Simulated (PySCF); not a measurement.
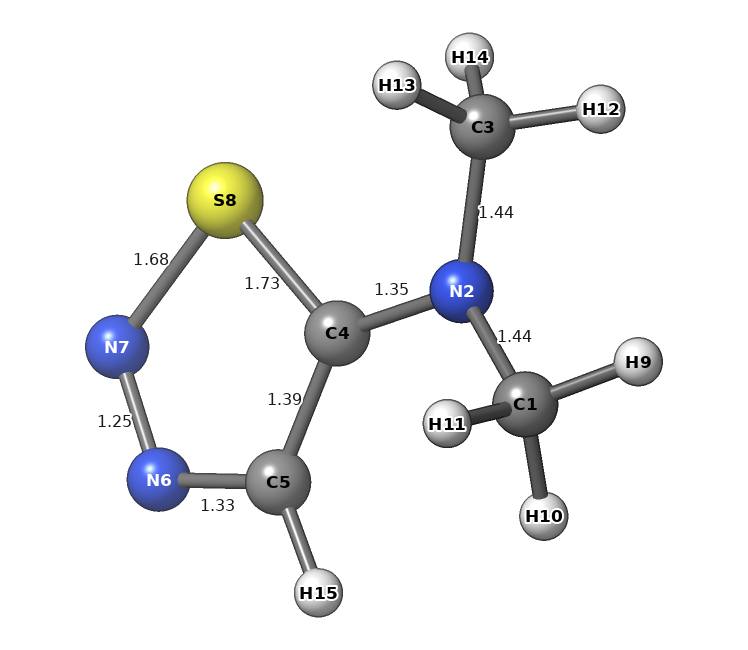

The numbers beside the sticks are distances in Å. Sticks don't show bond order. The geometry was computed by an optimisation with GFN2-xTB. No frequency run is at hand to confirm it as a minimum.

Q: Assign a bond order to each marked bond.

A: C1–N2 single; N2–C3 single; N2–C4 single; C4–C5 aromatic; C4–S8 aromatic; C5–N6 aromatic; N6–N7 aromatic; N7–S8 aromatic.

Q: Give the structure as SMILES.

A: CN(C)c1cnns1

The TDDFT B3LYP/def2-SVPD run behind this (15 atoms in its input) needed 45 s of wall time on one thread of Arm Neoverse V2, with a peak memory of 0.91 GiB. The host was shared with other jobs.
